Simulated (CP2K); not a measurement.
# Cyanocyclopropane: bond lengths and angles

Cyanocyclopropane (C₄H₅N), its geometry optimised with PBE in CP2K. Hydrogen atoms carry no label.

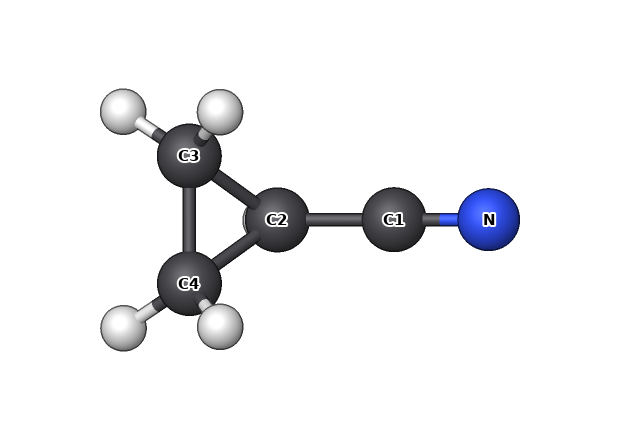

The atoms other than hydrogen don't lie in one plane. Among the bonds without hydrogen the shortest is an N–C bond with 1.166 Å, the longest a C–C bond with 1.525 Å.

| bond | length (Å) |
| --- | --- |
| N–C1 | 1.166 |
| C1–C2 | 1.436 |
| C2–C3 | 1.525 |
| C2–C4 | 1.525 |
| C3–C4 | 1.500 |

| angle | degrees |
| --- | --- |
| N–C1–C2 | 179.5 |
| C1–C2–C3 | 119.3 |
| C1–C2–C4 | 119.3 |
| C3–C2–C4 | 58.9 |
| C2–C3–C4 | 60.5 |
| C2–C4–C3 | 60.6 |

Cost of the run (CP2K, relaxation, PBE, C4H5N, 10 atoms, basis TZV2P-MOLOPT): 3.8 min of wall time on 2 threads of Arm Neoverse V1, shared host.
